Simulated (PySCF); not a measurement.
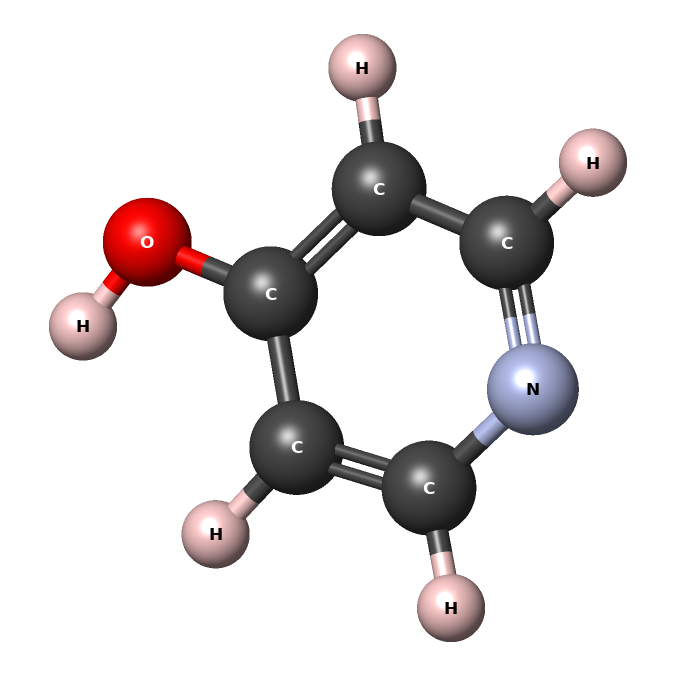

The picture comes from a calculation with PySCF.

A ball-and-stick model of a molecule. Double and triple bonds are drawn as two and three sticks.

**What is the molecular formula?**

C₅H₅NO, 12 atoms: 5 carbon, 5 hydrogen, 1 nitrogen and 1 oxygen.

**What is its SMILES?**

Oc1ccncc1

**Count the bonded pairs by element.**

4 C–C, 4 C–H, 2 C–N, 1 C–O, 1 O–H.

Cost: the PBE0-D3(BJ)/def2-SVP geometry optimisation behind this (12 atoms in its input) took 26 s of wall time on one thread (processor not recorded).
